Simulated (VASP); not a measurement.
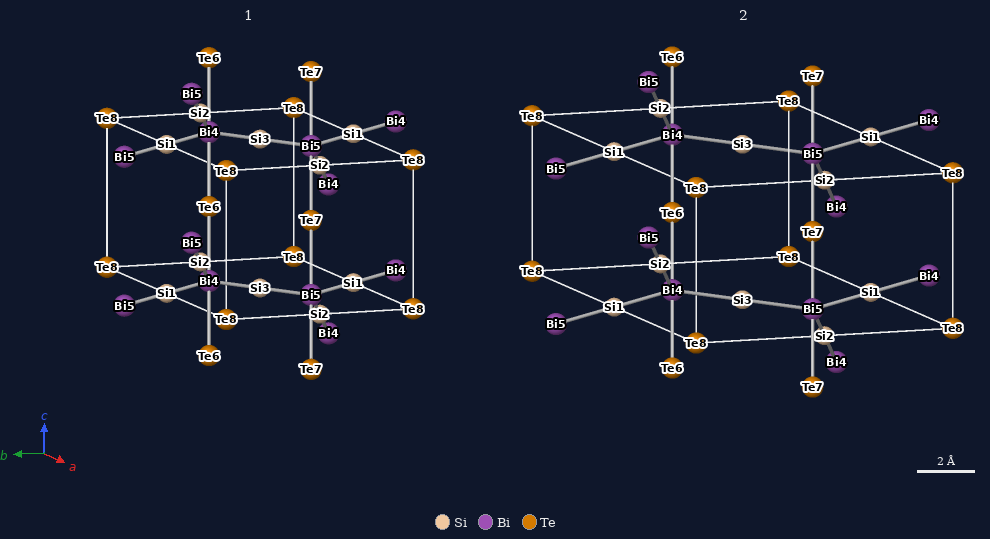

Two geometries of a crystal of Si3Bi2Te3 (a generated structure, set up in P6/mmm), drawn at one scale. One is the start of a relaxation, the other its converged end. Style: ball-and-stick. Shown: the cell of the calculation, from a free direction.

The calculation used Kohn-Sham DFT of a periodic cell, PBE, VASP PAW PBE potentials, recommended (VASP 6.6.1). Set-up: plane-wave cutoff 520 eV; k-point mesh 3 × 3 × 3; occupations gaussian; smearing width 0.15 eV; no spin polarisation.

> Which of the two is the end point?

Structure 2 is the relaxed one. The run lets cell and atoms move. The atoms keep their places relative to the cell (all moves are under 0.005 Å). The drawn cell changes as follows: a = b 6.753 → 9.279 Å (+37.4 %), c 5.689 → 5.942 Å (+4.4 %); the volume changes by +97.2 %. Near-neighbour distances that change, for instance: Si1–Te8 3.377 → 4.640 Å, Si1–Bi4 1.949 → 2.679 Å, Si1–Te6 3.448 → 4.000 Å, Bi4–Te6 2.845 → 2.971 Å. The space group stays P6/mmm (No. 191). Over 6 geometry steps the energy falls by 25.930 eV per cell of the calculation. All forces vanish by symmetry, so only the cell relaxes. Pressure: 56.20 GPa at the start and 0.17 GPa at the end. The volume changes by over a tenth within one run on a fixed set of plane waves, so the end point should be relaxed again from the new cell. It ran on 1 thread of Intel(R) Xeon(R) Platinum 8559C (Emerald Rapids), with other jobs on the host.

Cost: the PBE cell relaxation behind this (8 atoms in its input) needed 2.5 min of wall time on one MPI rank of Intel Xeon Platinum 8559C (Emerald Rapids). Command: `mpirun -np 1 vasp_std > vasp.out`. The machine was shared with other jobs, which can slow a run.
